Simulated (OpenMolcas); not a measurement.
**C3H10OSi (trimethylsilanol): methods side by side**

C3H10OSi has 15 atoms, charge 0, and is taken as a singlet. SMILES: `C[Si](C)(C)O`. The coordinates come from a PBE0-D4/def2-TZVP relaxation. This is one conformer, not always the lowest.

Each level gives the HOMO–LUMO gap (eV). The values are calculated.

```json
{"level": "SVWN5/6-31G* (spherical functions)", "kind": "LDA", "program": "OpenMolcas", "value (eV)": "6.98", "CPU time": "91 s"}
{"level": "BLYP/6-31G* (spherical functions)", "kind": "GGA", "program": "OpenMolcas", "value (eV)": "6.97", "CPU time": "2 min"}
{"level": "revPBE/6-31G* (spherical functions)", "kind": "GGA", "program": "OpenMolcas", "value (eV)": "7.15", "CPU time": "2 min"}
{"level": "TPSS/6-31G* (spherical functions)", "kind": "meta-GGA", "program": "OpenMolcas", "value (eV)": "7.46", "CPU time": "2.6 min"}
{"level": "r2SCAN/6-31G* (spherical functions)", "kind": "meta-GGA", "program": "OpenMolcas", "value (eV)": "8.06", "CPU time": "2.3 min"}
{"level": "BHLYP/6-31G* (spherical functions)", "kind": "global hybrid", "program": "OpenMolcas", "value (eV)": "11.82", "CPU time": "1.9 min"}
{"level": "PBE0/6-31G* (spherical functions)", "kind": "global hybrid", "program": "OpenMolcas", "value (eV)": "9.58", "CPU time": "2.1 min"}
{"level": "B3LYP/6-31G* (Cartesian functions)", "kind": "global hybrid", "program": "OpenMolcas", "value (eV)": "8.93", "CPU time": "1.9 min"}
```

The values span 6.97 to 11.82 eV. Orbital gaps aren't excitation energies; they tend to grow with the share of exact exchange. CPU times are rough (shared hosts): they show what a rung costs within a factor of a few.

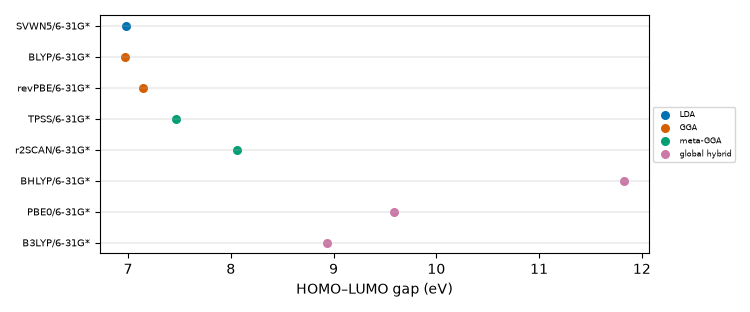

The values of the table, level by level.

Hardware used for the timed runs behind this: one thread of Intel Xeon Platinum 8259CL (Skylake/Cascade Lake). The machines were shared with other jobs.
